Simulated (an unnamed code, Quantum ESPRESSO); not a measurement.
# Lattice dynamics of LiH (Fm-3m) in two programs

Aim: the phonon dispersion of LiH (Fm-3m), checked by a second program.

Calculated with Quantum ESPRESSO 7.5; DFT PBE, scalar-relativistic, plane waves, GBRV ultrasoft pseudopotentials.

The database entry behind the starting cell differs from later determinations by our own check (the deuteride, about 0.2 % short), so it need not match the best structure at ambient conditions.

### Step 1. The structure

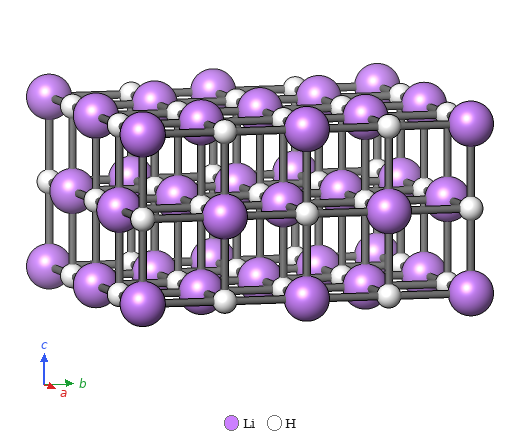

The starting structure, seen slightly off an axis (lithium purple, hydrogen white). 2×2×1 cells are drawn. This picture shows the conventional cell, with its axes. Some periodic images of atoms are drawn too.

### Step 2. A probe with smearing

A cheap run with smearing and empty bands tells whether the crystal has a gap, which decides between fixed occupations and smearing later on.

Contents of probe.in:

```
&CONTROL
  calculation = 'scf'
  prefix      = 'x'
  outdir      = './tmp'
  pseudo_dir  = './pseudo'
  tprnfor     = .true.
  tstress     = .true.
  verbosity   = 'high'
/
&SYSTEM
  ibrav       = 2
  celldm(1)   = 7.69779937
  nat         = 2
  ntyp        = 2
  ecutwfc     = 45.0
  ecutrho     = 270.0
  occupations = 'smearing'
  smearing    = 'gaussian'
  degauss     = 0.01
/
&ELECTRONS
  conv_thr         = 1.0d-07
  mixing_beta      = 0.7
  electron_maxstep = 100
/
ATOMIC_SPECIES
 Li      6.9400  Li.upf
 H       1.0080  H.upf
ATOMIC_POSITIONS crystal
 Li     0.000000000   0.000000000   0.000000000
 H      0.500000000   0.500000000   0.500000000
K_POINTS automatic
 8 8 8 0 0 0
```

On the command line:

```bash
$ OMP_NUM_THREADS=1 mpirun -n 2 pw.x -nk 2 -in probe.in > probe.out
```

Log:

```text
[banners, grids, parts of the stress and lines that vanish by symmetry left out]
Program PWSCF v.7.5
     bravais-lattice index     =            2
     lattice parameter (alat)  =       7.6978  a.u.
[...]
kinetic-energy cutoff     =      45.0000  Ry
     charge density cutoff     =     270.0000  Ry
     scf convergence threshold =      1.0E-07
[...]
Exchange-correlation=  SLA  PW   PBX  PBC
                           (   1   4   3   4   0   0   0)
[...]
48 Sym. Ops., with inversion, found
[...]
(     0          1          0      )
                  (     0          0          1      )
[...]
(  0.0000000  1.0000000  0.0000000 )
                  (  0.0000000  0.0000000  1.0000000 )
[...]
(     1          0         -1      )
                  (     0          0         -1      )
[...]
(  0.0000000 -1.0000000  0.0000000 )
[...]
(     0          1         -1      )
                  (     0          1          0      )
[...]
( -1.0000000  0.0000000  0.0000000 )
                  (  0.0000000  1.0000000  0.0000000 )
[...]
number of k points=    29  Gaussian smearing, width (Ry)=  0.0100
[...]
End of self-consistent calculation
[...]
the Fermi energy is     1.6024 ev
!    total energy              =     -15.69944834 Ry
[...]
convergence has been achieved in   5 iterations
[...]
atom    1 type  1   force =    -0.00000000   -0.00000000    0.00000000
     atom    2 type  2   force =     0.00000000    0.00000000    0.00000000
[...]
Total force =     0.000000     Total SCF correction =     0.000000
[...]
total   stress  (Ry/bohr**3)                   (kbar)     P=      -15.63
[...]
XML data file, charge density, pseudopotentials, collected wavefunctions

   JOB DONE.
```

The job ended after 1.8 s (2 MPI ranks of Intel Xeon Platinum 8488C (Sapphire Rapids), shared host; 3.2 s of CPU time).

Numbers from this step:

| Item | Value |
| --- | --- |
| volume per atom | 8.449 Å³ |
| pressure | -1.563 GPa |
| gap on the k-mesh | 3.018 eV |

A gap of 3.0 eV opens on this mesh, so the crystal is taken as an insulator; the start stands at -1.6 GPa.

### Step 3. Relaxing the cell and atoms

The relaxation runs at a cutoff a fifth above that of the response, since stress converges more slowly with the basis than frequencies do. Forces and stress are brought to rest with tight thresholds.

Contents of relax.in:

```
&CONTROL
  calculation   = 'vc-relax'
  prefix        = 'x'
  outdir        = './tmp'
  pseudo_dir    = './pseudo'
  tprnfor       = .true.
  tstress       = .true.
  forc_conv_thr = 2.0d-05
  etot_conv_thr = 1.0d-07
  nstep         = 40
/
&SYSTEM
  ibrav       = 2
  celldm(1)   = 7.69779937
  nat         = 2
  ntyp        = 2
  ecutwfc     = 54
  ecutrho     = 324.0
  occupations = 'fixed'
  nbnd        = 4
/
&ELECTRONS
  conv_thr         = 1.0d-11
  mixing_beta      = 0.7
  electron_maxstep = 100
/
&IONS
/
&CELL
  press_conv_thr = 0.2
/
ATOMIC_SPECIES
 Li      6.9400  Li.upf
 H       1.0080  H.upf
ATOMIC_POSITIONS crystal
 Li     0.000000000   0.000000000   0.000000000
 H      0.500000000   0.500000000   0.500000000
K_POINTS automatic
 8 8 8 0 0 0
```

On the command line:

```bash
$ OMP_NUM_THREADS=1 mpirun -n 2 pw.x -nk 2 -in relax.in > relax.out
```

Log:

```text
[banners, grids, parts of the stress and lines that vanish by symmetry left out]
[banner, memory and clock lines left out]
Program PWSCF v.7.5

[...]
kinetic-energy cutoff     =      54.0000  Ry
     charge density cutoff     =     324.0000  Ry
     scf convergence threshold =      1.0E-11
[...]
energy convergence thresh.=      1.0E-07
     force convergence thresh. =      2.0E-05
     press convergence thresh. =      2.0E-01
     Exchange-correlation=  SLA  PW   PBX  PBC
                           (   1   4   3   4   0   0   0)
[...]
48 Sym. Ops., with inversion, found
[...]
number of k points=    29
[...]
End of self-consistent calculation
[...]
highest occupied, lowest unoccupied level (ev):     0.3852    3.4035
!    total energy              =     -15.69945607 Ry
[...]
convergence has been achieved in  10 iterations
[...]
atom    1 type  1   force =    -0.00000000   -0.00000000   -0.00000000
     atom    2 type  2   force =     0.00000000    0.00000000    0.00000000
     Total force =     0.000000     Total SCF correction =     0.000000
[...]
total   stress  (Ry/bohr**3)                   (kbar)     P=      -16.43
[...]
number of bfgs steps    =   0
[...]
CELL_PARAMETERS (alat=  7.69779937)
[...]
ATOMIC_POSITIONS (crystal)
Li               0.0000000000       -0.0000000000        0.0000000000
H                0.5000000000        0.5000000000        0.5000000000
[...]
New effective cutoffs (rho, wfc):  324.27   54.30
[...]
End of self-consistent calculation
[...]
highest occupied, lowest unoccupied level (ev):     0.4271    3.4398
!    total energy              =     -15.69955412 Ry
[...]
convergence has been achieved in   4 iterations
[...]
atom    1 type  1   force =    -0.00000000    0.00000000    0.00000000
     atom    2 type  2   force =     0.00000000    0.00000000    0.00000000
     Total force =     0.000000     Total SCF correction =     0.000000
[...]
total   stress  (Ry/bohr**3)                   (kbar)     P=      -13.83
[...]
number of bfgs steps    =   1
[...]
WARNING: bfgs curvature condition failed, Theta= 0.956
[...]
CELL_PARAMETERS (alat=  7.69779937)
[...]
ATOMIC_POSITIONS (crystal)
Li              -0.0000000000        0.0000000000        0.0000000000
H                0.5000000000        0.5000000000        0.5000000000
[...]
New effective cutoffs (rho, wfc):  327.01   54.76
[...]
End of self-consistent calculation
[...]
highest occupied, lowest unoccupied level (ev):     0.4907    3.4950
!    total energy              =     -15.69966803 Ry
[...]
convergence has been achieved in   6 iterations
[...]
atom    1 type  1   force =     0.00000000    0.00000000    0.00000000
     atom    2 type  2   force =     0.00000000    0.00000000    0.00000000
     Total force =     0.000000     Total SCF correction =     0.000000
[...]
total   stress  (Ry/bohr**3)                   (kbar)     P=       -9.75
[...]
number of bfgs steps    =   2
[...]
CELL_PARAMETERS (alat=  7.69779937)
[...]
ATOMIC_POSITIONS (crystal)
[...]
New effective cutoffs (rho, wfc):  331.18   55.46
[...]
End of self-consistent calculation
[...]
highest occupied, lowest unoccupied level (ev):     0.5884    3.5792
!    total energy              =     -15.69976189 Ry
[...]
convergence has been achieved in   6 iterations
[...]
atom    1 type  1   force =     0.00000000    0.00000000    0.00000000
     atom    2 type  2   force =    -0.00000000   -0.00000000   -0.00000000
     Total force =     0.000000     Total SCF correction =     0.000000
[...]
total   stress  (Ry/bohr**3)                   (kbar)     P=       -3.27
[...]
number of bfgs steps    =   3
[...]
CELL_PARAMETERS (alat=  7.69779937)
[...]
ATOMIC_POSITIONS (crystal)
[...]
New effective cutoffs (rho, wfc):  333.28   55.81
[...]
End of self-consistent calculation
[...]
highest occupied, lowest unoccupied level (ev):     0.6377    3.6216
!    total energy              =     -15.69977305 Ry
[...]
convergence has been achieved in   6 iterations
[...]
atom    1 type  1   force =    -0.00000000    0.00000000   -0.00000000
     atom    2 type  2   force =    -0.00000000   -0.00000000    0.00000000
     Total force =     0.000000     Total SCF correction =     0.000000
[...]
total   stress  (Ry/bohr**3)                   (kbar)     P=        0.11
[...]
number of bfgs steps    =   4
[...]
CELL_PARAMETERS (alat=  7.69779937)
[...]
ATOMIC_POSITIONS (crystal)
[...]
New effective cutoffs (rho, wfc):  333.21   55.80
[...]
End of self-consistent calculation
[...]
highest occupied, lowest unoccupied level (ev):     0.6360    3.6202
!    total energy              =     -15.69977307 Ry
[...]
convergence has been achieved in   3 iterations
[...]
atom    1 type  1   force =    -0.00000000    0.00000000   -0.00000000
     atom    2 type  2   force =     0.00000000   -0.00000000   -0.00000000
     Total force =     0.000000     Total SCF correction =     0.000000
[...]
total   stress  (Ry/bohr**3)                   (kbar)     P=       -0.00
[...]
bfgs converged in   6 scf cycles and   5 bfgs steps
[...]
End of BFGS Geometry Optimization
     Final enthalpy           =     -15.6997730652 Ry
     File ./tmp/x.bfgs deleted, as requested
[...]
CELL_PARAMETERS (alat=  7.69779937)
[...]
ATOMIC_POSITIONS (crystal)
Li              -0.0000000000        0.0000000000        0.0000000000
H                0.5000000000        0.5000000000        0.5000000000
[...]
Final scf calculation at the relaxed structure.
[...]
kinetic-energy cutoff     =      54.0000  Ry
     charge density cutoff     =     324.0000  Ry
     scf convergence threshold =      1.0E-13
[...]
press convergence thresh. =      2.0E-01
     Exchange-correlation=  SLA  PW   PBX  PBC
                           (   1   4   3   4   0   0   0)
[...]
48 Sym. Ops., with inversion, found
[...]
number of k points=    29
[...]
End of self-consistent calculation
[...]
highest occupied, lowest unoccupied level (ev):     0.6360    3.6202
!    total energy              =     -15.69977285 Ry
[...]
convergence has been achieved in  10 iterations
[...]
atom    1 type  1   force =    -0.00000000   -0.00000000    0.00000000
     atom    2 type  2   force =     0.00000000    0.00000000   -0.00000000
     Total force =     0.000000     Total SCF correction =     0.000000
[...]
total   stress  (Ry/bohr**3)                   (kbar)     P=       -0.00
[...]
XML data file, charge density, pseudopotentials, collected wavefunctions
```

Wall time 4.2 s (2 MPI ranks); 8.1 s of CPU time.

Step by step:

```
step  energy less that of the first step (eV)  largest force (eV/Å)  pressure (GPa)  volume (Å³)
   1                                   0.0000                0.0000           -1.64        16.90
   2                                  -0.0013                0.0000           -1.38        16.76
   3                                  -0.0029                0.0000           -0.97        16.55
   4                                  -0.0042                0.0000           -0.33        16.23
   5                                  -0.0043                0.0000            0.01        16.08
   6                                  -0.0043                0.0000            0.00        16.09
   7                                  -0.0043                0.0000            0.00        16.09
```

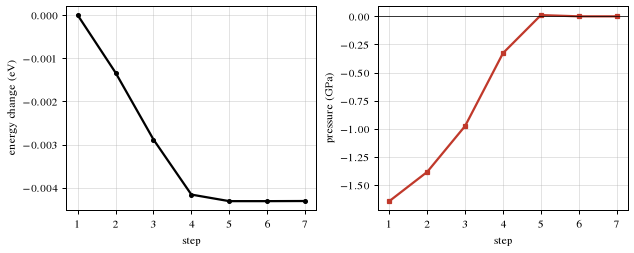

Energy and pressure along the relaxation.

```
conventional cell, symmetrised  before  after  change
                         a (Å)   4.074  4.007  -1.6 %
                         b (Å)   4.074  4.007  -1.6 %
                         c (Å)   4.074  4.007  -1.6 %
              volume (Å³/atom)    8.45   8.04  -4.8 %
```

Final coordinates:

```
CELL_PARAMETERS angstrom
-2.00361 0.00000 2.00361
0.00000 2.00361 2.00361
-2.00361 2.00361 0.00000
ATOMIC_POSITIONS crystal
Li 0.00000 0.00000 0.00000
H 0.50000 0.50000 0.50000
```

The last row of the table of steps is pw.x's closing run on a basis chosen anew for the final cell, so its energy can jump.

This step gave:

- volume per atom: 8.043 Å³
- pressure: 0 GPa
- gap on the k-mesh: 2.984 eV

The volume changes by -4.8 % from the cell with which this run began.

### Step 4. Ground state

Perturbation theory inherits every error of the wavefunctions, so the threshold is set near the limit of the arithmetic. With a gap, occupations are fixed, which also allows the response to an electric field.

Contents of scf.in:

```
&CONTROL
  calculation = 'scf'
  prefix      = 'x'
  outdir      = './tmp'
  pseudo_dir  = './pseudo'
  tprnfor     = .true.
  tstress     = .true.
/
&SYSTEM
  ibrav       = 2
  celldm(1)   = 7.57254349
  nat         = 2
  ntyp        = 2
  ecutwfc     = 45.0
  ecutrho     = 270.0
  occupations = 'fixed'
  nbnd        = 4
/
&ELECTRONS
  conv_thr         = 1.0d-12
  mixing_beta      = 0.7
  electron_maxstep = 100
/
ATOMIC_SPECIES
 Li      6.9400  Li.upf
 H       1.0080  H.upf
ATOMIC_POSITIONS crystal
 Li     0.000000000   0.000000000   0.000000000
 H      0.500000000   0.500000000   0.500000000
K_POINTS automatic
 8 8 8 0 0 0
```

On the command line:

```bash
$ OMP_NUM_THREADS=1 mpirun -n 2 pw.x -nk 2 -in scf.in > scf.out
```

Log:

```text
[banners, grids, parts of the stress and lines that vanish by symmetry left out]
[banner, memory and clock lines left out]
Program PWSCF v.7.5

[...]
kinetic-energy cutoff     =      45.0000  Ry
     charge density cutoff     =     270.0000  Ry
     scf convergence threshold =      1.0E-12
[...]
Exchange-correlation=  SLA  PW   PBX  PBC
                           (   1   4   3   4   0   0   0)
[...]
48 Sym. Ops., with inversion, found
[...]
number of k points=    29
[...]
End of self-consistent calculation
[...]
highest occupied, lowest unoccupied level (ev):     0.6361    3.6202
!    total energy              =     -15.69976513 Ry
[...]
convergence has been achieved in   9 iterations
[...]
atom    1 type  1   force =    -0.00000000   -0.00000000    0.00000000
     atom    2 type  2   force =     0.00000000    0.00000000   -0.00000000
     Total force =     0.000000     Total SCF correction =     0.000000
[...]
total   stress  (Ry/bohr**3)                   (kbar)     P=       -0.04
[...]
XML data file, charge density, pseudopotentials, collected wavefunctions
```

The job ended after 1.9 s (2 MPI ranks; 3.4 s of CPU time).

This step gave:

```yaml
pressure: -0.004 GPa
```

The cell stands at -0.004 GPa, close enough for phonons.

[end of part 1 of 4]

[Host names and launcher messages were left out of these logs when they were recorded.]

[Logs are printed without paths, hosts, clocks, repeated set-up lines and the standing remarks that a program may print on its own settings, such as how far it seeks lower states.]

[Hosts, paths, dates, database ids (printed as entryN), source tags and the programs' standing remarks are cut or masked in the printed files.]
